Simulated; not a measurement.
# RbTlSe: a trial structure relaxed, part 3 of 4

Aim: relax RbTlSe from this start, LaSF type (P4/nmm, No. 129), and see where it ends.

DFT PBE, scalar-relativistic, plane waves, PAW.

## (4) The relaxation (candidate A)

Input file input.yaml:

```yaml
crystal:
  lattice:
    - [5.5319782834, 0.0, 0.0]
    - [0.0, 5.5319782834, 0.0]
    - [0.0, 0.0, 7.6933563545]
  atoms:
    - { symbol: Rb, position: [0.5, 0.0, 0.273972905] }
    - { symbol: Rb, position: [0.0, 0.5, 0.726027095] }
    - { symbol: Tl, position: [0.5, 0.0, 0.8048746121] }
    - { symbol: Tl, position: [0.0, 0.5, 0.1951253879] }
    - { symbol: Se, position: [0.0, 0.0, 0.0] }
    - { symbol: Se, position: [0.5, 0.5, 0.0] }
basis:
  ecutwfc: 420
kpoints:
  mp_grid: { grid: [6, 6, 6] }
hamiltonian:
  xc: pbe
scf:
  occupations: { method: gaussian, width: 0.01 }
output:
  forces: true
  stress: true
  eigenvalues: true
relax:
  adjacent_minimum: "off"
  f_tol: 0.01
  max_steps: 80
  cell: { stress_tol: 0.05 }
```

Command:

```sh
dft run input.yaml --threads 1 --pin off --max-ram 2560MiB --backend cpu --events-out ev --progress --plain --runs-dir out
```

The log of the run:

```text
Warning: RAYON_NUM_THREADS=1 ignored (pool sized by the plan → 1); use --threads N
Engine: dft, x86_64-unknown-linux-gnu
Pseudopotentials: kind: paw
Pseudopotential: Rb, paw, valence charge 9, recommended cutoff 420 eV (normal), Rb.paw
Pseudopotential: Tl, paw, valence charge 13, recommended cutoff 420 eV (normal), Tl.paw
Pseudopotential: Se, paw, valence charge 16, recommended cutoff 420 eV (normal), Se.paw
Functional definition: PBE
  parameter kappa = 0.804
  parameter beta = 0.06672455060314922
  exchange = pbe_x(kappa = kappa, mu = beta*pi^2/3)
  correlation = pbe_c(beta = beta)
Crystal: 6 atoms, lattice volume = 235.438 Å³
Basis set: ecut = 420 eV, 4573 PW (Γ), exchange–correlation on 80×80×108 points (8 copies of the dense FFT grid, shifted against one another)
Bands: 46, of which v1, the nominal top of the filled ones, is band 38 counted from 1 (37 counted from 0)
Symmetry: 16 space group operations
Space group: P4/nmm (ITA 129), of the structure as read, at distance tolerance 6.2e-5 Å
k-points: 40 of 216
Non-local potential: Rb, projectors of the file, l = 0: 3, l = 1: 2, l = 2: 2
Non-local potential: Tl, projectors of the file, l = 0: 2, l = 1: 2, l = 2: 2, l = 3: 1
Non-local potential: Se, projectors of the file, l = 0: 2, l = 1: 2, l = 2: 3, l = 3: 1
PAW form: soft (Blöchl's): semilocal exchange-correlation on the pseudo side does not see the compensation charge
PAW one-centre angular grid: Rb, 110 points (default); XC on 64 Gauss nodes
PAW one-centre angular grid: Tl, 590 points (default); XC on 64 Gauss nodes
PAW one-centre angular grid: Se, 590 points (default); XC on 64 Gauss nodes
Initial density: superposition of atomic densities (neutral atoms: chi_scale 0, normalization atom), corrected by the library's trained network
Initial wavefunctions: pseudopotential atomic-orbital guess
Functional: x = pbe(κ = 0.804, μ = 0.2195149727645171), c = pbe(β = 0.06672455060314922)
SCF iter   1: F=—  HF=-40364.938157 eV  |F-HF|=—  |Δ(HF+E_count)|=         —  Δρ=2.03e-3  dr2=1.06e-2  ethr=1.77e-3  ⟨swp⟩=8.1  Hψ=7520  notcnv=0
preconditioner: auto → Resta (q_TF=auto, 2.260 Å⁻¹)  ε∞=3.3  [insulator: Δε(μ)=0.072 eV  Ē_g=11.629 eV  σ=0.010 eV  W_gap=1.00  n_scr=36 (ndim 8)  ℏωp=17.5 eV  f_vac=0.193  D(μ)=0.00/eV (n_scr^D=0)  ε∞_Penn≈3.3]
SCF iter   2: F=—  HF=-40364.934019 eV  |F-HF|=—  |Δ(HF+E_count)|=   4.14e-3  Δρ=9.77e-4  dr2=1.86e-3  ethr=1.40e-5  ⟨swp⟩=2.9  Hψ=3520  notcnv=0  defer=89
SCF iter   3: F=—  HF=-40364.935017 eV  |F-HF|=—  |Δ(HF+E_count)|=   9.97e-4  Δρ=3.56e-4  dr2=3.46e-4  ethr=2.45e-6  ⟨swp⟩=2.7  Hψ=3477  notcnv=0  defer=89
SCF iter   4: F=—  HF=-40364.935475 eV  |F-HF|=—  |Δ(HF+E_count)|=   4.59e-4  Δρ=9.56e-5  dr2=4.89e-5  ethr=4.55e-7  ⟨swp⟩=2.3  Hψ=3225  notcnv=0  defer=89
SCF iter   5: F=—  HF=-40364.935586 eV  |F-HF|=—  |Δ(HF+E_count)|=   1.11e-4  Δρ=4.09e-5  dr2=1.03e-5  ethr=6.43e-8  ⟨swp⟩=2.0  Hψ=3470  notcnv=0  defer=89
SCF iter   6: F=—  HF=-40364.935620 eV  |F-HF|=—  |Δ(HF+E_count)|=   3.40e-5  Δρ=1.55e-5  dr2=1.37e-6  ethr=1.36e-8  ⟨swp⟩=2.0  Hψ=3425  notcnv=0  defer=89
SCF iter   7: F=—  HF=-40364.935625 eV  |F-HF|=—  |Δ(HF+E_count)|=   4.83e-6  Δρ=5.27e-6  dr2=1.30e-7  ethr=1.81e-9  ⟨swp⟩=2.0  Hψ=2780  notcnv=0  defer=89
SCF iter   8: F=-40364.935625 eV  HF=-40364.935625 eV  |F-HF|=6.96e-9  |Δ(HF+E_count)|=   3.12e-7  Δρ=1.55e-6  dr2=7.30e-9  ethr=1.32e-10  ⟨swp⟩=11.1  Hψ=8188  notcnv=0
SCF 1 converged in 8 iterations: F = -40364.935625 eV  dr2 = 7.30e-9
relax step   1: F+E_penalty+E_count = -40364.93562548 eV  Δ(F+E_penalty+E_count) = +0.000e0 eV  max|allowed force component| = 1.472e-2 eV/Å  Δτ_max = 0.0000 Å  P = +0.142 GPa  Ω = 235.438 Å³  (8 SCF iters, dr2 threshold 1.00e-7 eV, accepted)
Crystal: 6 atoms, lattice volume = 236.453 Å³
Basis set: ecut = 420 eV, 4629 PW (Γ), exchange–correlation on 80×80×108 points (8 copies of the dense FFT grid, shifted against one another)
Initial density: handed on by an earlier stage of this run
Initial wavefunctions: those handed on with the density
iter 1 solved again at ethr=3.92e-6 eV; its pass at ethr=3.10e-3 eV (dr2=2.98e-3 eV) is discarded
SCF iter   1: F=—  HF=-40364.939700 eV  |F-HF|=—  |Δ(HF+E_count)|=         —  Δρ=5.21e-4  dr2=2.46e-3  ethr=3.92e-6  ⟨swp⟩=3.1  Hψ=9558  notcnv=0
preconditioner: auto → Resta (q_TF=auto, 2.258 Å⁻¹)  ε∞=3.2  [insulator: Δε(μ)=0.198 eV  Ē_g=11.646 eV  σ=0.010 eV  W_gap=1.00  n_scr=36 (ndim 8)  ℏωp=17.4 eV  f_vac=0.195  D(μ)=0.00/eV (n_scr^D=0)  ε∞_Penn≈3.2]
SCF iter   2: F=—  HF=-40364.939209 eV  |F-HF|=—  |Δ(HF+E_count)|=   4.91e-4  Δρ=1.40e-4  dr2=6.09e-5  ethr=3.24e-6  ⟨swp⟩=2.0  Hψ=2861  notcnv=0
SCF iter   3: F=—  HF=-40364.939184 eV  |F-HF|=—  |Δ(HF+E_count)|=   2.47e-5  Δρ=7.26e-5  dr2=1.74e-5  ethr=8.01e-8  ⟨swp⟩=2.0  Hψ=3360  notcnv=0
SCF iter   4: F=—  HF=-40364.939187 eV  |F-HF|=—  |Δ(HF+E_count)|=   3.40e-6  Δρ=3.01e-5  dr2=2.70e-6  ethr=2.28e-8  ⟨swp⟩=2.9  Hψ=3252  notcnv=0
SCF iter   5: F=-40364.939190 eV  HF=-40364.939189 eV  |F-HF|=3.03e-7  |Δ(HF+E_count)|=   1.97e-6  Δρ=7.14e-6  dr2=1.63e-7  ethr=2.94e-10  ⟨swp⟩=4.4  Hψ=8875  notcnv=0
SCF 2 converged in 5 iterations: F = -40364.939190 eV  dr2 = 1.63e-7
relax step   2: F+E_penalty+E_count = -40364.93918962 eV  Δ(F+E_penalty+E_count) = -3.564e-3 eV  max|allowed force component| = 9.405e-3 eV/Å  Δτ_max = 0.0061 Å  P = +0.091 GPa  Ω = 236.453 Å³  energy of the carried Pulay correction = -8.011e-5 eV  (5 SCF iters, dr2 threshold 2.24e-7 eV, accepted)
Crystal: 6 atoms, lattice volume = 237.444 Å³
Basis set: ecut = 420 eV, 4661 PW (Γ), exchange–correlation on 80×80×108 points (8 copies of the dense FFT grid, shifted against one another)
iter 1 solved again at ethr=1.37e-6 eV; its pass at ethr=3.10e-3 eV (dr2=1.04e-3 eV) is discarded
SCF iter   1: F=—  HF=-40364.940737 eV  |F-HF|=—  |Δ(HF+E_count)|=         —  Δρ=5.64e-4  dr2=9.57e-4  ethr=1.37e-6  ⟨swp⟩=3.5  Hψ=10604  notcnv=0
preconditioner: auto → Resta (q_TF=auto, 2.256 Å⁻¹)  ε∞=3.2  [insulator: Δε(μ)=0.218 eV  Ē_g=11.621 eV  σ=0.010 eV  W_gap=1.00  n_scr=40 (ndim 8)  ℏωp=17.4 eV  f_vac=0.191  D(μ)=0.00/eV (n_scr^D=0)  ε∞_Penn≈3.2]
SCF iter   2: F=—  HF=-40364.940574 eV  |F-HF|=—  |Δ(HF+E_count)|=   1.64e-4  Δρ=2.95e-4  dr2=2.08e-4  ethr=1.26e-6  ⟨swp⟩=2.0  Hψ=2065  notcnv=0
SCF iter   3: F=—  HF=-40364.940583 eV  |F-HF|=—  |Δ(HF+E_count)|=   8.88e-6  Δρ=8.17e-5  dr2=2.96e-5  ethr=2.74e-7  ⟨swp⟩=2.0  Hψ=3345  notcnv=0
SCF iter   4: F=—  HF=-40364.940571 eV  |F-HF|=—  |Δ(HF+E_count)|=   1.11e-5  Δρ=2.87e-5  dr2=2.67e-6  ethr=3.89e-8  ⟨swp⟩=2.0  Hψ=3360  notcnv=0
SCF iter   5: F=—  HF=-40364.940574 eV  |F-HF|=—  |Δ(HF+E_count)|=   3.05e-6  Δρ=9.57e-6  dr2=2.48e-7  ethr=3.51e-9  ⟨swp⟩=2.0  Hψ=3360  notcnv=0
SCF iter   6: F=-40364.940575 eV  HF=-40364.940575 eV  |F-HF|=3.52e-8  |Δ(HF+E_count)|=   6.34e-7  Δρ=2.39e-6  dr2=1.79e-8  ethr=1.04e-10  ⟨swp⟩=7.2  Hψ=8011  notcnv=0
SCF 3 converged in 6 iterations: F = -40364.940575 eV  dr2 = 1.79e-8
relax step   3: F+E_penalty+E_count = -40364.94057510 eV  Δ(F+E_penalty+E_count) = -1.385e-3 eV  max|allowed force component| = 4.194e-2 eV/Å  Δτ_max = 0.0157 Å  P = -0.111 GPa  Ω = 237.444 Å³  energy of the carried Pulay correction = -1.578e-4 eV  (6 SCF iters, dr2 threshold 7.90e-8 eV, accepted)
Crystal: 6 atoms, lattice volume = 237.089 Å³
iter 1 solved again at ethr=1.05e-6 eV; its pass at ethr=3.10e-3 eV (dr2=7.98e-4 eV) is discarded
SCF iter   1: F=—  HF=-40364.941400 eV  |F-HF|=—  |Δ(HF+E_count)|=         —  Δρ=4.27e-4  dr2=8.52e-4  ethr=1.05e-6  ⟨swp⟩=3.0  Hψ=7425  notcnv=0
preconditioner: auto → Resta (q_TF=auto, 2.257 Å⁻¹)  ε∞=3.2  [insulator: Δε(μ)=0.241 eV  Ē_g=11.644 eV  σ=0.010 eV  W_gap=1.00  n_scr=40 (ndim 8)  ℏωp=17.4 eV  f_vac=0.193  D(μ)=0.00/eV (n_scr^D=0)  ε∞_Penn≈3.2]
SCF iter   2: F=—  HF=-40364.941190 eV  |F-HF|=—  |Δ(HF+E_count)|=   2.11e-4  Δρ=1.51e-4  dr2=6.74e-5  ethr=1.05e-6  ⟨swp⟩=2.1  Hψ=2579  notcnv=0
SCF iter   3: F=—  HF=-40364.941157 eV  |F-HF|=—  |Δ(HF+E_count)|=   3.27e-5  Δρ=5.55e-5  dr2=8.99e-6  ethr=8.87e-8  ⟨swp⟩=2.5  Hψ=3287  notcnv=0
SCF iter   4: F=—  HF=-40364.941155 eV  |F-HF|=—  |Δ(HF+E_count)|=   1.64e-6  Δρ=1.92e-5  dr2=1.31e-6  ethr=1.18e-8  ⟨swp⟩=2.0  Hψ=3360  notcnv=0
SCF iter   5: F=-40364.941155 eV  HF=-40364.941155 eV  |F-HF|=2.44e-8  |Δ(HF+E_count)|=   2.72e-7  Δρ=4.78e-6  dr2=8.83e-8  ethr=1.45e-10  ⟨swp⟩=4.2  Hψ=9009  notcnv=0
SCF 4 converged in 5 iterations: F = -40364.941155 eV  dr2 = 8.83e-8
relax step   4: F+E_penalty+E_count = -40364.94115516 eV  Δ(F+E_penalty+E_count) = -5.801e-4 eV  max|allowed force component| = 1.469e-2 eV/Å  Δτ_max = 0.0119 Å  P = +0.005 GPa  Ω = 237.089 Å³  energy of the carried Pulay correction = -1.300e-4 eV  (5 SCF iters, dr2 threshold 1.10e-7 eV, accepted)
Crystal: 6 atoms, lattice volume = 236.754 Å³
iter 1 solved again at ethr=5.37e-7 eV; its pass at ethr=3.10e-3 eV (dr2=4.08e-4 eV) is discarded
SCF iter   1: F=—  HF=-40364.941400 eV  |F-HF|=—  |Δ(HF+E_count)|=         —  Δρ=2.25e-4  dr2=4.31e-4  ethr=5.37e-7  ⟨swp⟩=3.1  Hψ=9010  notcnv=0
preconditioner: auto → Resta (q_TF=auto, 2.258 Å⁻¹)  ε∞=3.2  [insulator: Δε(μ)=0.212 eV  Ē_g=11.633 eV  σ=0.010 eV  W_gap=1.00  n_scr=40 (ndim 8)  ℏωp=17.4 eV  f_vac=0.192  D(μ)=0.00/eV (n_scr^D=0)  ε∞_Penn≈3.2]
SCF iter   2: F=—  HF=-40364.941307 eV  |F-HF|=—  |Δ(HF+E_count)|=   9.33e-5  Δρ=5.68e-5  dr2=1.26e-5  ethr=5.37e-7  ⟨swp⟩=2.0  Hψ=2658  notcnv=0
SCF iter   3: F=—  HF=-40364.941288 eV  |F-HF|=—  |Δ(HF+E_count)|=   1.94e-5  Δρ=2.70e-5  dr2=2.73e-6  ethr=1.66e-8  ⟨swp⟩=2.0  Hψ=3355  notcnv=0
SCF iter   4: F=—  HF=-40364.941287 eV  |F-HF|=—  |Δ(HF+E_count)|=   3.03e-7  Δρ=1.04e-5  dr2=3.70e-7  ethr=3.59e-9  ⟨swp⟩=2.5  Hψ=3154  notcnv=0
SCF iter   5: F=—  HF=-40364.941288 eV  |F-HF|=—  |Δ(HF+E_count)|=   6.84e-8  Δρ=2.32e-6  dr2=2.07e-8  ethr=4.87e-10  ⟨swp⟩=2.5  Hψ=3302  notcnv=0
SCF iter   6: F=-40364.941288 eV  HF=-40364.941288 eV  |F-HF|=5.97e-9  |Δ(HF+E_count)|=   4.59e-8  Δρ=5.93e-7  dr2=2.12e-9  ethr=1.78e-11  ⟨swp⟩=6.5  Hψ=7265  notcnv=0
SCF 5 converged in 6 iterations: F = -40364.941288 eV  dr2 = 2.12e-9
relax step   5: F+E_penalty+E_count = -40364.94128757 eV  Δ(F+E_penalty+E_count) = -1.324e-4 eV  max|allowed force component| = 1.348e-3 eV/Å  Δτ_max = 0.0041 Å  P = -0.000 GPa  Ω = 236.754 Å³  energy of the carried Pulay correction = -1.038e-4 eV  (6 SCF iters, dr2 threshold 1.35e-8 eV, accepted)
Initial wavefunctions: pseudopotential atomic-orbital guess (no wavefunctions were taken with the density)
iter 1 solved again at ethr=1.39e-7 eV; its pass at ethr=3.10e-3 eV (dr2=1.06e-4 eV) is discarded
SCF iter   1: F=—  HF=-40364.936493 eV  |F-HF|=—  |Δ(HF+E_count)|=         —  Δρ=2.07e-4  dr2=4.87e-6  ethr=1.39e-7  ⟨swp⟩=3.9  Hψ=13225  notcnv=0
preconditioner: auto → Resta (q_TF=auto, 2.258 Å⁻¹)  ε∞=3.2  [insulator: Δε(μ)=0.225 eV  Ē_g=11.639 eV  σ=0.010 eV  W_gap=1.00  n_scr=40 (ndim 8)  ℏωp=17.4 eV  f_vac=0.192  D(μ)=0.00/eV (n_scr^D=0)  ε∞_Penn≈3.2]
SCF iter   2: F=—  HF=-40364.940032 eV  |F-HF|=—  |Δ(HF+E_count)|=   3.54e-3  Δρ=1.04e-4  dr2=1.11e-6  ethr=6.40e-9  ⟨swp⟩=2.0  Hψ=3200  notcnv=0
SCF iter   3: F=—  HF=-40364.941076 eV  |F-HF|=—  |Δ(HF+E_count)|=   1.04e-3  Δρ=4.94e-5  dr2=2.64e-7  ethr=1.46e-9  ⟨swp⟩=2.3  Hψ=3192  notcnv=0
SCF iter   4: F=—  HF=-40364.941379 eV  |F-HF|=—  |Δ(HF+E_count)|=   3.03e-4  Δρ=5.76e-6  dr2=1.66e-8  ethr=3.48e-10  ⟨swp⟩=2.2  Hψ=3057  notcnv=0
SCF iter   5: F=—  HF=-40364.941383 eV  |F-HF|=—  |Δ(HF+E_count)|=   3.83e-6  Δρ=1.05e-6  dr2=3.82e-9  ethr=2.18e-11  ⟨swp⟩=2.0  Hψ=3360  notcnv=0
SCF iter   6: F=—  HF=-40364.941383 eV  |F-HF|=—  |Δ(HF+E_count)|=   8.46e-8  Δρ=3.81e-7  dr2=1.63e-9  ethr=5.03e-12  ⟨swp⟩=2.0  Hψ=3360  notcnv=0
SCF iter   7: F=—  HF=-40364.941383 eV  |F-HF|=—  |Δ(HF+E_count)|=   2.95e-9  Δρ=1.07e-7  dr2=1.32e-10  ethr=2.15e-12  ⟨swp⟩=2.0  Hψ=2767  notcnv=0
SCF iter   8: F=-40364.941383 eV  HF=-40364.941383 eV  |F-HF|=2.18e-11  |Δ(HF+E_count)|=  2.04e-10  Δρ=2.41e-8  dr2=3.15e-12  ethr=1.00e-12  ⟨swp⟩=5.0  Hψ=6163  notcnv=0
SCF 6 converged in 8 iterations: F = -40364.941383 eV  dr2 = 3.15e-12
relax step   6: F+E_penalty+E_count = -40364.94138317 eV  Δ(F+E_penalty+E_count) = -9.560e-5 eV  max|allowed force component| = 1.354e-3 eV/Å  Δτ_max = 0.0000 Å  P = -0.001 GPa  Ω = 236.754 Å³  stress off target by 2.08e-3 GPa  SCF on the basis re-selected at this cell (its energy is not comparable with the rows above)  (8 SCF iters)
basis re-selected at this cell: Δ(F+E_penalty+E_count) = -9.560e-5 eV, ΔP = -0.000 GPa vs the last step (what re-selecting the basis moved, of the pressure what is left beyond the Pulay correction that the steps carried, after the strain that the cell walked since its last selection, with what the two solves' SCF thresholds leave and, on support functions, any second-order correction that the steps lacked; it is no measure of the basis error at this ecutwfc). This SCF's stress stands 2.08e-3 GPa from its target on what of the cell is left free (relax.cell.stress_tol is 5.00e-2 GPa) and its largest allowed force component is 1.35e-3 eV/Å (relax.f_tol is 1.00e-2 eV/Å): within both
SCF converged after 8 iterations
Free energy (F): -40364.941383 eV
Harris-Foulkes:  -40364.941383 eV  (|F-HF|=2.18e-11)
Internal energy: -40364.941383 eV  (E = F + TS)
E sigma→0 (E₀):  -40364.941383 eV
Fermi energy:    5.379104 eV
--- Per-component energies (eV) ---
  E_band       = -1075.553630
  E_kinetic    = 1288.959072
  E_local      = -10788.068781  (includes V_loc(G=0)·N_el)
  E_nonlocal   = -210.997015
  E_hartree    = 4785.050693
  E_xc         = -931.564918
  E_vxc        = -754.880855  (∫ρ·V_xc dr)
  E_paw        = -29386.346209  (= ΣΔE_a)
  E_vpaw       = -180.666179  (= ΣTr[D̂ρ^β])
  E_aug_tail   = -0.001131  (compensation charges beyond the density's cutoff)
  E_ewald      = -5121.973095
  E_smearing   = -0.000000  (= −TS)
  E_closure    = -0.000000  (closes the sum)
  Σ components = -40364.941383   (vs F -40364.941383, Δ=0.00e0)
--- Forces (eV/Å), atoms counted from 1 ---
  atom   1  Rb     0.00000000     0.00000000     0.00135447
  atom   2  Rb     0.00000000     0.00000000    -0.00135447
  atom   3  Tl     0.00000000     0.00000000    -0.00034823
  atom   4  Tl     0.00000000     0.00000000     0.00034823
  atom   5  Se     0.00000000     0.00000000     0.00000000
  atom   6  Se     0.00000000     0.00000000     0.00000000
  max |Σ_I F_I| component: 2.77e-17 eV/Å
--- Stress (GPa, compression-positive) ---
       -0.002081       0.000000       0.000000
        0.000000      -0.002081       0.000000
        0.000000       0.000000       0.001820
  P = ⅓ Tr σ = -0.0008 GPa (-0.008 kbar)
--- Band table (eV; the first three rows and the last of 40) ---
  k-point 0: bands = ["-41.0565", "-41.0563", "-41.0552", "-41.0547", "-41.0504", "-41.0504", "-41.0503", "-41.0503", "-41.0472", "-41.0470", "-22.0580", "-22.0554", "-6.9309", "-6.3537", "-6.2268", "-6.1941", "-6.1941", "-6.1688", "-6.1688", "-5.9336", "-5.7208", "-5.7208", "-5.7029", "-5.6862", "-5.6862", "-5.6644", "-5.6577", "-5.6489", "-5.6428", "-5.0622", "-0.4506", "0.5391", "2.7243", "2.7243", "4.2023", "4.6010", "4.6010", "4.6985", "6.0401", "7.2781", "8.2751", "8.2751", "8.6121", "8.6121", "8.8597", "9.5839"]
  k-point 1: bands = ["-41.0565", "-41.0563", "-41.0552", "-41.0547", "-41.0504", "-41.0504", "-41.0503", "-41.0503", "-41.0472", "-41.0470", "-22.0579", "-22.0555", "-6.9343", "-6.3536", "-6.2536", "-6.1941", "-6.1941", "-6.1709", "-6.1709", "-5.9522", "-5.7198", "-5.7198", "-5.6848", "-5.6848", "-5.6812", "-5.6646", "-5.6576", "-5.6429", "-5.6153", "-5.0622", "-0.4664", "0.5835", "2.7207", "2.7207", "4.1920", "4.5919", "4.5919", "4.7179", "5.9035", "7.1043", "8.1753", "8.1753", "8.8652", "8.8652", "9.0072", "9.6747"]
  k-point 2: bands = ["-41.0565", "-41.0563", "-41.0552", "-41.0547", "-41.0504", "-41.0504", "-41.0503", "-41.0503", "-41.0472", "-41.0470", "-22.0574", "-22.0559", "-6.9410", "-6.3533", "-6.3007", "-6.1936", "-6.1936", "-6.1754", "-6.1754", "-5.9809", "-5.7178", "-5.7178", "-5.6818", "-5.6818", "-5.6648", "-5.6574", "-5.6459", "-5.6431", "-5.5548", "-5.0623", "-0.4957", "0.6734", "2.7135", "2.7135", "4.1717", "4.5739", "4.5739", "4.7583", "5.6248", "6.8593", "8.0901", "8.0901", "9.3759", "9.3759", "9.4257", "9.7727"]
  k-point 39: bands = ["-41.0564", "-41.0564", "-41.0550", "-41.0550", "-41.0504", "-41.0504", "-41.0503", "-41.0503", "-41.0471", "-41.0471", "-22.0558", "-22.0558", "-6.7080", "-6.7080", "-6.3055", "-6.3055", "-6.2223", "-6.2223", "-5.9454", "-5.9454", "-5.6756", "-5.6756", "-5.6644", "-5.6644", "-5.6549", "-5.6549", "-5.6333", "-5.6333", "-5.2875", "-5.2875", "-0.6520", "-0.6520", "3.4302", "3.4302", "3.7048", "3.7048", "5.2676", "5.2676", "7.5774", "7.5774", "7.7521", "7.7521", "8.2821", "8.2821", "10.1591", "10.1591"]
--- Relaxed structure (5 steps of the walk, 5 accepted, 1 SCFs on fresh bases) ---
  F+E_penalty+E_count = -40364.94138317 eV   max|allowed force component| = 1.354e-3 eV/Å   (the final SCF, on the basis selected at the relaxed cell)
  cell:  # Å, volume = 236.7543 Å³
    - [5.583959279538465, -2.1567776332575575e-34, 0.0]
    - [-2.1567776332575575e-34, 5.583959279538465, 0.0]
    - [0.0, 0.0, 7.5929996140351985]
  atoms:
    - { symbol: Rb, position: [0.5, 6.799704789005848e-38, 0.27560794906053665] }
    - { symbol: Rb, position: [-2.765213280862517e-36, 0.5, 0.7243920509394632] }
    - { symbol: Tl, position: [0.5, -6.799704789006382e-38, 0.8048829234562828] }
    - { symbol: Tl, position: [4.102488556033731e-36, 0.5, 0.19511707654371724] }
    - { symbol: Se, position: [-8.272974159957524e-37, -6.799704789006186e-38, -1.8790276051645306e-20] }
    - { symbol: Se, position: [0.5, 0.5, -1.8790276051645128e-20] }
```

Run time: 3.2 min. Hardware: 1 thread of Intel Xeon Platinum 8375C at 2.90GHz (Ice Lake), shared host; peak memory 0.72 GiB.

The steps of the relaxation:

| step | energy from step 1 (eV/cell) | largest force component (eV/Å) | pressure (GPa) | volume (Å³) |
| --- | --- | --- | --- | --- |
| 1 | 0.0000 | 0.0147 | 0.14 | 235.44 |
| 2 | -0.0036 | 0.0094 | 0.09 | 236.45 |
| 3 | -0.0050 | 0.0419 | -0.11 | 237.44 |
| 4 | -0.0055 | 0.0147 | 0.00 | 237.09 |
| 5 | -0.0057 | 0.0013 | 0.00 | 236.75 |
| 6 | -0.0058 | 0.0014 | 0.00 | 236.75 |

Step 1 is the start. Step 6 repeats the geometry before it on a plane-wave basis chosen anew for that cell, so its energy need not be comparable with the rows above.

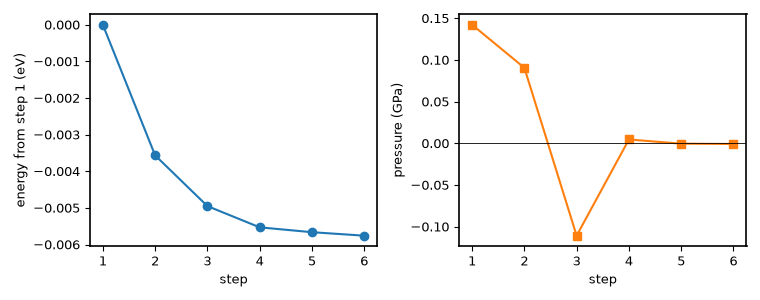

Energy and pressure along the relaxation.

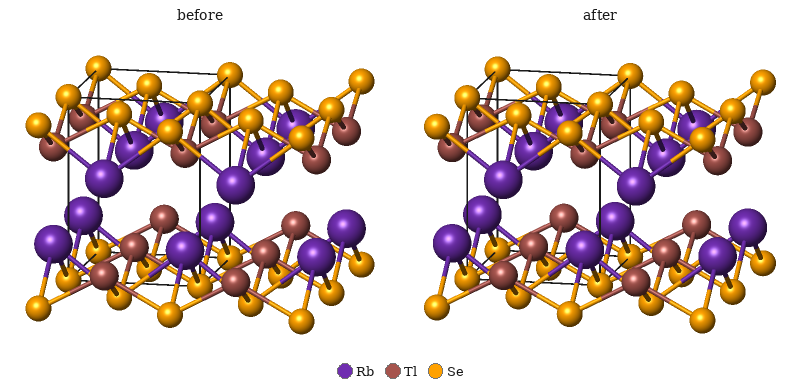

Before and after, at one scale.

|  | before | after | change |
| --- | --- | --- | --- |
| a (Å) | 5.532 | 5.584 | +0.9 % |
| b (Å) | 5.532 | 5.584 | +0.9 % |
| c (Å) | 7.693 | 7.593 | -1.3 % |
| volume (Å³/atom) | 39.24 | 39.46 | +0.6 % |
| shortest distance (Å) | 3.147 | 3.161 | +0.4 % |
| space group (0.01 Å) | P4/nmm | P4/nmm | same |

Forces and stress were held to the start's 16 operations: a distortion of lower symmetry was not tested.

(Continued in part 4 of 4.)
